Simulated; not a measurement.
ZrH$_{4}$O$_{3}$BrCl: several calculations on one system

**1. Relaxation**

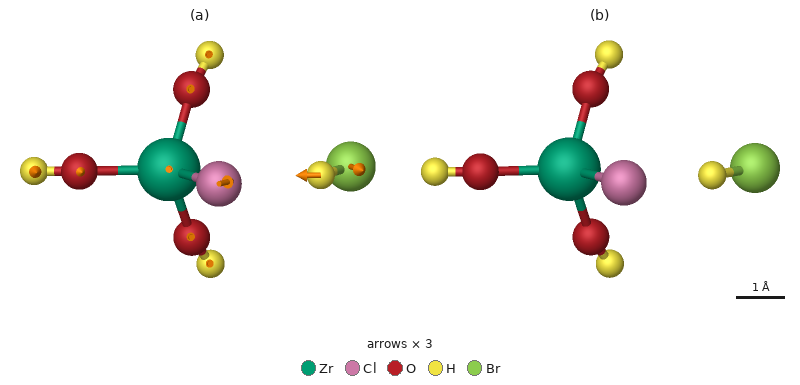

The structure of ZrH4O3BrCl before (left) and after (right) a relaxation, at one scale. The orange arrows give the displacements, magnified 3 times.

Style: ball-and-stick. Shown face on.

The run was meant to prepare an end point of a later path (reaction) calculation, from a guessed geometry; whether the relaxed structure still is that end point isn't judged here.

All numbers below come from an electronic-structure code, RKS PBE-D4/def2-SVP. Set-up: no spin polarisation; force threshold 0.03 eV/Å; at most 50 steps.

What changed between the two?

Answer. After 5 accepted moves (6 points after the start) the energy has fallen by 0.100 eV. The largest force component goes from 0.87 to 0.011 eV/Å. The line search rejected the trial step at point 4 of the run, counted from 0. The atom that moves furthest after the best rigid fit is the Br atom (0.24 Å). Largest moves by element: Br 0.24 Å, Cl 0.19 Å, H 0.18 Å, O 0.07 Å, Zr 0.04 Å. Near-neighbour distances that change, for instance: H–Zr 3.352 → 3.185 Å, Cl–Zr 2.497 → 2.435 Å, Br–H 1.509 → 1.462 Å.

Limits of the set-up: the start holds two separate molecules, 2.6 Å apart at their closest, whose relative position is a soft coordinate.

**2. Relaxation**

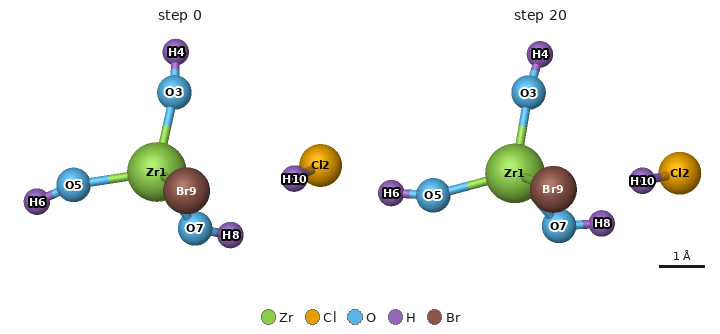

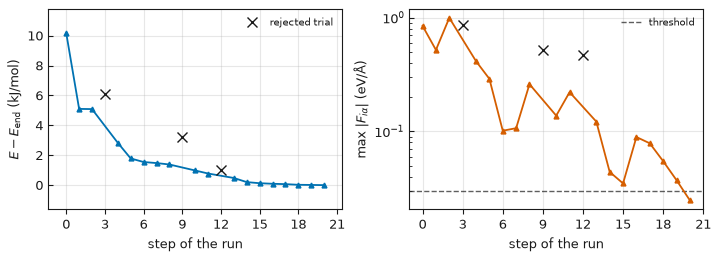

First and last geometry of a relaxation of ZrH4O3BrCl, with the history of the run. A ball-and-stick model, seen at a tilt.

The run was meant to prepare an end point of a later path (reaction) calculation, from a guessed geometry; whether the relaxed structure still is that end point isn't judged here.

These are results of an electronic-structure code, RKS PBE-D4/def2-SVP, not measurements. Set-up: no spin polarisation; force threshold 0.03 eV/Å; at most 50 steps.

Did the run converge, and what did it change?

Answer. It converged. The energy falls by 10.2 kJ/mol in 17 accepted moves (20 points after the start). The largest force component goes from 0.85 to 0.025 eV/Å. The line search rejected the trial steps at points 3, 9, 12 of the run, counted from 0. The atom that moves furthest after the best rigid fit is H8 (0.50 Å). Largest moves by element: H 0.50 Å, Br 0.24 Å, O 0.24 Å, Cl 0.18 Å, Zr 0.07 Å. Among the contacts that change: Zr1–H10 3.397 → 3.145 Å, Zr1–Br9 2.676 → 2.593 Å, Cl2–H10 1.341 → 1.328 Å, Zr1–O7 1.928 → 1.939 Å. Bond angles that change, for instance: Zr1–O7–H8 143.1° → 124.1°, O3–Zr1–O5 109.1° → 112.7°, O5–Zr1–Br9 107.1° → 110.5°. Among other motions, torsion angles change about Zr1–O7 by about 25°.

Limits of the set-up: the start holds two separate molecules, 2.7 Å apart at their closest, whose relative position is a soft coordinate.

**3. Path**

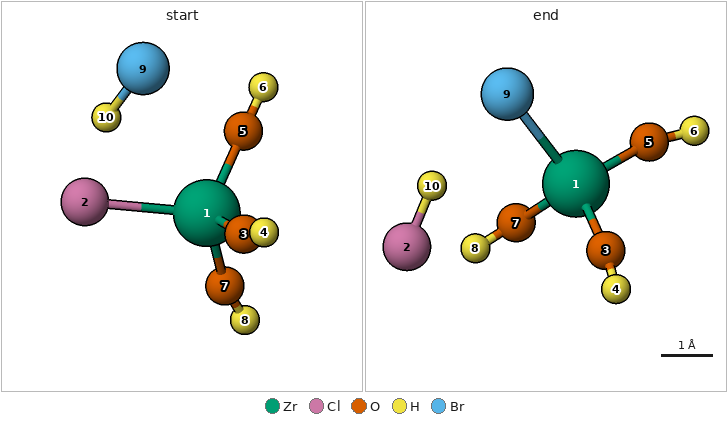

The two relaxed end points of a path for ZrH4O3BrCl, made up at the start of ZrH3O3Cl and HBr. Style: ball-and-stick. Shown from a free direction.

These are results of an electronic-structure code, RKS PBE-D4/def2-SVP, not measurements.

Set-up: 5 movable images; climbing image; force threshold 0.05 eV/Å; iteration limit 60.

Start:
```xyz
10

Zr   -0.1937   -0.3235    0.1792
Cl   -0.0008   -0.0169    2.5870
O     1.5595   -0.5085   -0.5753
H     2.4206   -0.3608   -0.9894
O    -1.1383    1.1664   -0.5721
H    -1.4004    1.9997   -0.9864
O    -1.1936   -1.9346   -0.1273
H    -1.6607   -2.6934   -0.5005
Br    1.8135    2.8888    1.3376
H     1.1531    1.8310    2.1003
```

End:
```xyz
10

Zr   -0.1236    0.5692   -0.2575
Cl    1.0437   -1.1188    2.8761
O     1.5394   -0.1237   -0.9130
H     2.3286   -0.6110   -1.1849
O    -1.1625    1.4244   -1.6296
H    -1.4364    1.7728   -2.4892
O    -1.2171   -0.8408    0.5017
H    -0.9145   -1.4518    1.2029
Br    0.4118    2.2404    1.6517
H     0.8899    0.1873    2.6948
```

### Predict the minimum-energy path and its barrier.

Forward barrier 0.196 eV, backward barrier 0.175 eV, with image 3 at the top; the reaction energy is +0.021 eV. Breaking: Br9–H10 (1.46 → 1.73 at the top → 2.35 Å), Zr1–Cl2 (2.43 → 2.69 at the top → 3.75 Å). Forming: Cl2–H10 (2.23 → 1.55 at the top → 1.33 Å), Zr1–Br9 (3.96 → 2.85 at the top → 2.59 Å). The band converged in 26 iterations, with a climbing image at the top.

Energies of the converged images:

```tsv
image	path (Å)	E (eV)
0	0.00	0.000
1	0.72	0.047
2	1.44	0.138
3	2.16	0.196
4	3.22	0.119
5	4.27	0.037
6	5.33	0.021
```

The geometry at the top of the path:

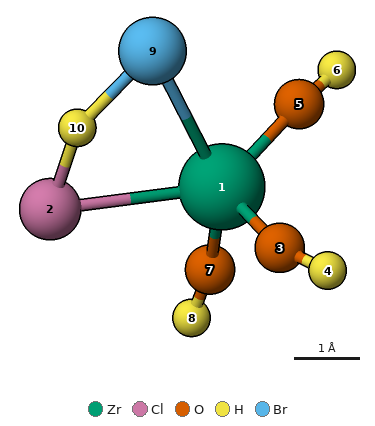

Limits of the set-up: the start holds two separate molecules, 2.2 Å apart at their closest, whose relative position is a soft coordinate.

Cost: 4.2 min on 4 threads of Arm Neoverse V1 (shared host), peak memory 0.23 GiB.
